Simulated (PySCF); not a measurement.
Geometry relaxation of AlH₅O

System: AlH₅O.
Method: PBE0-D3(BJ)/def2-TZVPD geometry optimisation, gas phase (PySCF 2.14.0).

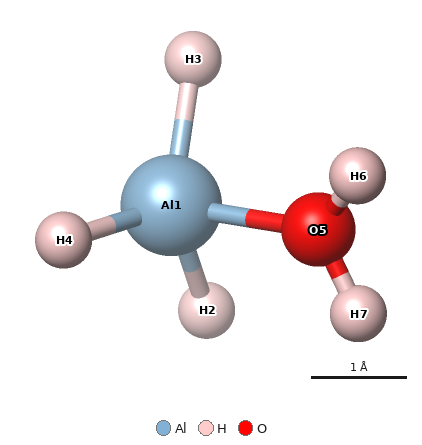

Figure 1. The starting structure (ball-and-stick view, seen at a tilt; atoms are numbered from 1 in the order of the input). Sticks mark near contacts.

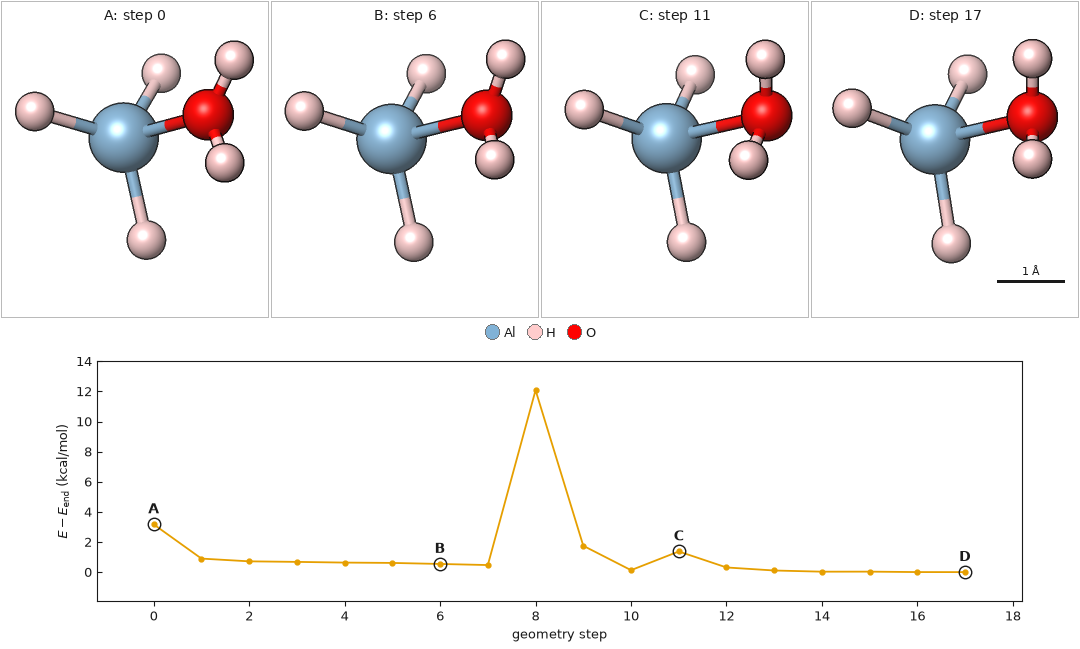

Figure 2. Frames of the relaxation (ball-and-stick view, seen at a tilt) above the curves, on which the letters mark them (steps are counted from 0).

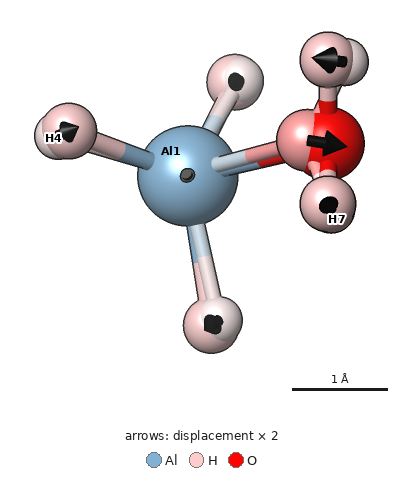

Figure 3. Start (faint) and end (solid) with the displacements as black arrows, magnified 2 times (ball-and-stick view, seen at a tilt). The two geometries are laid on each other by the best rigid fit. The energy falls by 3.17 kcal/mol in 17 geometry steps. The largest force component goes from 1.7 to 0.019 eV/Å. O5 moves most after the best rigid fit: 0.22 Å. Largest moves by element: O 0.22 Å, H 0.20 Å, Al 0.07 Å. Among the contacts that change: Al1–O5 1.861 → 2.024 Å, Al1–H4 1.585 → 1.603 Å, O5–H7 0.981 → 0.964 Å, O5–H6 0.953 → 0.964 Å. Among the angles that change: Al1–O5–H6 130.1° → 115.1°, Al1–O5–H7 118.2° → 113.1°, H6–O5–H7 111.1° → 107.4°. (Atoms are counted from 1 in the order of the input.)

The input and output of the run follow.

### Input file
```
{"job": {"xc": "PBE0", "basis": "def2-TZVPD", "d3": "d3bj", "grid": 2, "kind": "geom", "shake": 0.01}, "charge": 0, "multiplicity": 1, "parts": [{"atoms": "0-3", "charge": 0, "multiplicity": 1}, {"atoms": "4-6", "charge": 0, "multiplicity": 1}]}
Al     0.129905    -0.184055     0.074548
H      0.098891     0.972614     1.163597
H     -1.254463    -0.865103    -0.343236
H      1.312398    -0.149921    -0.980280
O      0.712617    -1.486546     1.269253
H      0.681394    -2.436387     1.204421
H      1.248205    -1.201790     2.040473
```

The first line tells a small driver script what to run in PySCF; the rest is the geometry in Å.

Launch command:
```bash
OMP_NUM_THREADS=1 python <driver script> task.json out
```

### The program's output
```
step   0  E = -320.48867796  max force = 0.032979
step   1  E = -320.49229567  max force = 0.007245
step   2  E = -320.49258624  max force = 0.001661
step   3  E = -320.49264476  max force = 0.001085
step   4  E = -320.49271885  max force = 0.001371
step   5  E = -320.49275464  max force = 0.001409
step   6  E = -320.49286368  max force = 0.002336
step   7  E = -320.49297968  max force = 0.002165
step   8  E = -320.47447820  max force = 0.026995
step   9  E = -320.49094183  max force = 0.007734
step  10  E = -320.49352068  max force = 0.003446
step  11  E = -320.49154224  max force = 0.006836
step  12  E = -320.49323417  max force = 0.002544
step  13  E = -320.49355600  max force = 0.001385
step  14  E = -320.49368042  max force = 0.001371
step  15  E = -320.49367658  max force = 0.002193
step  16  E = -320.49372252  max force = 0.000567
step  17  E = -320.49372689  max force = 0.000368
optimisation converged
```

### Trajectory as extended XYZ (Å, eV, eV/Å), 18 frames, from step=0 to step=17
```
7
Properties=species:S:1:pos:R:3:forces:R:3 step=0 energy=-8720.94113
Al    0.1299   -0.1841    0.0746   -0.5284   0.6216  -0.7046
H     0.0989    0.9726    1.1636    0.0123   0.2122   0.0951
H    -1.2545   -0.8651   -0.3432   -0.0304   0.0205  -0.1055
H     1.3124   -0.1499   -0.9803    0.1020   0.0471  -0.2042
O     0.7126   -1.4866    1.2692    0.9441  -0.0694   1.6958
H     0.6814   -2.4364    1.2044    0.0160  -0.4380  -0.0507
H     1.2482   -1.2018    2.0405   -0.5156  -0.3939  -0.7259
7
Properties=species:S:1:pos:R:3:forces:R:3 step=1 energy=-8721.03957
Al    0.1180   -0.1329    0.0546   -0.0241   0.2142  -0.0198
H     0.0728    1.0621    1.1124   -0.0083   0.0526   0.0085
H    -1.2500   -0.8505   -0.3590    0.0248  -0.0398  -0.0029
H     1.2943   -0.1081   -1.0259    0.0046  -0.0320  -0.0137
O     0.7533   -1.5002    1.3452   -0.1190  -0.3725  -0.1001
H     0.6681   -2.4400    1.1617   -0.0011  -0.0029  -0.0091
H     1.2725   -1.3815    2.1398    0.1232   0.1805   0.1371
7
Properties=species:S:1:pos:R:3:forces:R:3 step=2 energy=-8721.04748
Al    0.1150   -0.1259    0.0607   -0.0079   0.0854  -0.0505
H     0.0789    1.0710    1.1220   -0.0087  -0.0077  -0.0009
H    -1.2444   -0.8539   -0.3620   -0.0034   0.0059  -0.0018
H     1.2950   -0.1113   -1.0174    0.0023  -0.0029  -0.0051
O     0.7418   -1.5198    1.3381   -0.0610  -0.0636   0.0171
H     0.6704   -2.4631    1.1670    0.0681   0.0384   0.0780
H     1.2722   -1.3482    2.1205    0.0105  -0.0555  -0.0368
7
Properties=species:S:1:pos:R:3:forces:R:3 step=3 energy=-8721.04907
Al    0.1142   -0.1237    0.0596   -0.0139   0.0513  -0.0534
H     0.0752    1.0720    1.1221    0.0021  -0.0137   0.0029
H    -1.2471   -0.8467   -0.3658   -0.0001   0.0055  -0.0012
H     1.2957   -0.1113   -1.0175    0.0004  -0.0012   0.0050
O     0.7385   -1.5252    1.3391   -0.0558   0.0061   0.0342
H     0.6771   -2.4695    1.1761    0.0484  -0.0093   0.0354
H     1.2753   -1.3469    2.1152    0.0188  -0.0388  -0.0229
7
Properties=species:S:1:pos:R:3:forces:R:3 step=4 energy=-8721.05109
Al    0.1081   -0.1188    0.0556    0.0000  -0.0297  -0.0377
H     0.0732    1.0681    1.1266    0.0061  -0.0069   0.0082
H    -1.2546   -0.8323   -0.3793   -0.0007   0.0096   0.0039
H     1.2964   -0.1135   -1.0141    0.0023   0.0054   0.0075
O     0.7276   -1.5334    1.3433   -0.0475   0.0546   0.0705
H     0.6938   -2.4810    1.1952    0.0138  -0.0388  -0.0432
H     1.2846   -1.3403    2.1015    0.0260   0.0059  -0.0092
7
Properties=species:S:1:pos:R:3:forces:R:3 step=5 energy=-8721.05206
Al    0.1046   -0.1187    0.0531    0.0057  -0.0513  -0.0169
H     0.0716    1.0623    1.1301    0.0103  -0.0003   0.0068
H    -1.2610   -0.8220   -0.3870    0.0004   0.0039   0.0024
H     1.2984   -0.1168   -1.0105    0.0022   0.0045   0.0065
O     0.7193   -1.5371    1.3483   -0.0545   0.0533   0.0725
H     0.7046   -2.4859    1.2027    0.0110  -0.0216  -0.0612
H     1.2916   -1.3330    2.0922    0.0249   0.0116  -0.0100
7
Properties=species:S:1:pos:R:3:forces:R:3 step=6 energy=-8721.05503
Al    0.0889   -0.1223    0.0474    0.0212  -0.1201   0.0556
H     0.0697    1.0351    1.1499    0.0154   0.0215  -0.0083
H    -1.2858   -0.7837   -0.4195   -0.0012  -0.0076  -0.0042
H     1.3090   -0.1375   -0.9853    0.0032  -0.0002  -0.0027
O     0.6756   -1.5526    1.3744   -0.0724   0.0711   0.0625
H     0.7500   -2.4994    1.2255    0.0053   0.0312  -0.1176
H     1.3216   -1.2908    2.0363    0.0284   0.0041   0.0148
7
Properties=species:S:1:pos:R:3:forces:R:3 step=7 energy=-8721.05819
Al    0.0850   -0.1268    0.0485    0.0274  -0.0933   0.0772
H     0.0697    1.0306    1.1516    0.0116   0.0264  -0.0159
H    -1.2922   -0.7777   -0.4238    0.0012  -0.0156  -0.0053
H     1.3121   -0.1477   -0.9760    0.0016  -0.0079  -0.0073
O     0.6641   -1.5516    1.3850   -0.0616   0.0330   0.0585
H     0.7617   -2.4938    1.2167    0.0046   0.0511  -0.1113
H     1.3285   -1.2842    2.0268    0.0153   0.0063   0.0041
7
Properties=species:S:1:pos:R:3:forces:R:3 step=8 energy=-8720.55474
Al    0.0877   -0.2178    0.1626   -1.3881   0.3643  -0.9342
H     0.1242    0.9389    1.2703    0.1283  -0.0784  -0.0173
H    -1.3046   -0.7399   -0.4038    0.0256   0.1013  -0.0915
H     1.3910   -0.3226   -0.7630    0.0732  -0.1301   0.1358
O     0.5239   -1.6384    1.5346   -0.1443   0.0076  -0.4638
H     0.9128   -2.4272    1.1293    0.0157   0.1296   0.0618
H     1.1941   -0.9442    1.4989    1.2897  -0.3943   1.3092
7
Properties=species:S:1:pos:R:3:forces:R:3 step=9 energy=-8721.00273
Al    0.0709   -0.1883    0.1115   -0.3977   0.1399  -0.1268
H     0.0925    0.9857    1.2008    0.0289   0.0086  -0.0326
H    -1.3176   -0.7531   -0.4258    0.0088   0.0181  -0.0470
H     1.3567   -0.2758   -0.8392    0.0317  -0.0852   0.0235
O     0.5469   -1.5905    1.4831    0.1001   0.1032  -0.2786
H     0.8588   -2.4215    1.0995    0.0246   0.0883   0.0792
H     1.3207   -1.1077    1.7988    0.2037  -0.2729   0.3822
7
Properties=species:S:1:pos:R:3:forces:R:3 step=10 energy=-8721.07291
Al    0.0731   -0.1580    0.0752    0.0093   0.1772   0.0899
H     0.0778    1.0350    1.1430   -0.0239   0.0268  -0.0440
H    -1.3100   -0.7830   -0.4125    0.0136  -0.0357  -0.0054
H     1.3249   -0.2176   -0.9207   -0.0040  -0.0549  -0.0223
O     0.6143   -1.5395    1.4352   -0.0111  -0.1559  -0.0375
H     0.8094   -2.4233    1.1004    0.0425   0.0718   0.0662
H     1.3396   -1.2648    2.0082   -0.0263  -0.0293  -0.0469
7
Properties=species:S:1:pos:R:3:forces:R:3 step=11 energy=-8721.01907
Al    0.0687   -0.1735    0.1079   -0.3224   0.0282  -0.1254
H     0.0848    1.0036    1.1926    0.0277  -0.0054  -0.0198
H    -1.3137   -0.7542   -0.4283   -0.0035   0.0304  -0.0376
H     1.3520   -0.2686   -0.8460    0.0290  -0.0554   0.0238
O     0.5529   -1.5921    1.4727    0.0846   0.1683  -0.1933
H     0.8567   -2.4366    1.1165    0.0043   0.0632   0.0008
H     1.3277   -1.1297    1.8135    0.1804  -0.2294   0.3515
7
Properties=species:S:1:pos:R:3:forces:R:3 step=12 energy=-8721.06511
Al    0.0685   -0.1612    0.0908   -0.1159   0.0503  -0.0058
H     0.0782    1.0252    1.1652    0.0006   0.0076  -0.0268
H    -1.3125   -0.7668   -0.4235   -0.0012   0.0017  -0.0178
H     1.3375   -0.2444   -0.8825    0.0110  -0.0428  -0.0019
O     0.5804   -1.5686    1.4518    0.0455   0.0489  -0.0823
H     0.8357   -2.4343    1.1108    0.0147   0.0563   0.0038
H     1.3413   -1.2011    1.9162    0.0452  -0.1220   0.1308
7
Properties=species:S:1:pos:R:3:forces:R:3 step=13 energy=-8721.07387
Al    0.0700   -0.1550    0.0832   -0.0376   0.0712   0.0321
H     0.0756    1.0365    1.1519   -0.0097   0.0106  -0.0289
H    -1.3098   -0.7751   -0.4183    0.0013  -0.0104  -0.0090
H     1.3302   -0.2306   -0.9019    0.0030  -0.0378  -0.0107
O     0.5980   -1.5562    1.4405    0.0108  -0.0192  -0.0341
H     0.8230   -2.4337    1.1095    0.0221   0.0524   0.0070
H     1.3419   -1.2370    1.9639    0.0099  -0.0667   0.0436
7
Properties=species:S:1:pos:R:3:forces:R:3 step=14 energy=-8721.07726
Al    0.0673   -0.1422    0.0867    0.0247   0.0216   0.0011
H     0.0657    1.0688    1.1317   -0.0131  -0.0097  -0.0129
H    -1.3048   -0.7849   -0.4089   -0.0073   0.0012   0.0030
H     1.3257   -0.2373   -0.9008   -0.0053  -0.0100  -0.0093
O     0.6067   -1.5529    1.4345    0.0383  -0.0147   0.0617
H     0.8250   -2.4270    1.0951   -0.0258  -0.0285  -0.0705
H     1.3434   -1.2756    1.9904   -0.0115   0.0401   0.0268
7
Properties=species:S:1:pos:R:3:forces:R:3 step=15 energy=-8721.07715
Al    0.0672   -0.1500    0.0969   -0.0063   0.1128  -0.0120
H     0.0604    1.0797    1.1181   -0.0064  -0.0019  -0.0043
H    -1.3088   -0.7881   -0.3956    0.0066  -0.0129  -0.0005
H     1.3289   -0.2627   -0.8862   -0.0092  -0.0222  -0.0049
O     0.5999   -1.5500    1.4471    0.0786  -0.0876   0.0212
H     0.8379   -2.3938    1.0465   -0.0213  -0.0330   0.0035
H     1.3435   -1.2862    2.0021   -0.0420   0.0448  -0.0030
7
Properties=species:S:1:pos:R:3:forces:R:3 step=16 energy=-8721.07840
Al    0.0698   -0.1426    0.0938   -0.0049   0.0241  -0.0291
H     0.0585    1.0813    1.1205    0.0042  -0.0020   0.0083
H    -1.3044   -0.7865   -0.3970    0.0007  -0.0031   0.0000
H     1.3265   -0.2525   -0.8955   -0.0052  -0.0049  -0.0002
O     0.6069   -1.5539    1.4390    0.0115  -0.0276   0.0224
H     0.8313   -2.4137    1.0652    0.0039   0.0163   0.0025
H     1.3404   -1.2832    2.0028   -0.0101  -0.0030  -0.0039
7
Properties=species:S:1:pos:R:3:forces:R:3 step=17 energy=-8721.07852
Al    0.0686   -0.1418    0.0933   -0.0013   0.0122  -0.0189
H     0.0609    1.0802    1.1227    0.0000  -0.0020   0.0027
H    -1.3047   -0.7868   -0.3984   -0.0012   0.0028   0.0020
H     1.3256   -0.2547   -0.8950   -0.0027  -0.0023  -0.0020
O     0.6053   -1.5546    1.4400    0.0071  -0.0159   0.0157
H     0.8343   -2.4120    1.0642    0.0027   0.0022  -0.0048
H     1.3391   -1.2814    2.0019   -0.0045   0.0030   0.0054
```

### Key numbers

| quantity | value |
| --- | --- |
| outcome | converged |
| total energy | −320.493727 hartree |
| dipole moment | 4.63 D |
| point group | C1 |
| hardware | 1 CPU thread, shared host |
| wall time | 37 s |
| peak memory | 0.52 GiB |

Hardware: one thread of AMD EPYC 9R45. The machine was shared with other jobs.
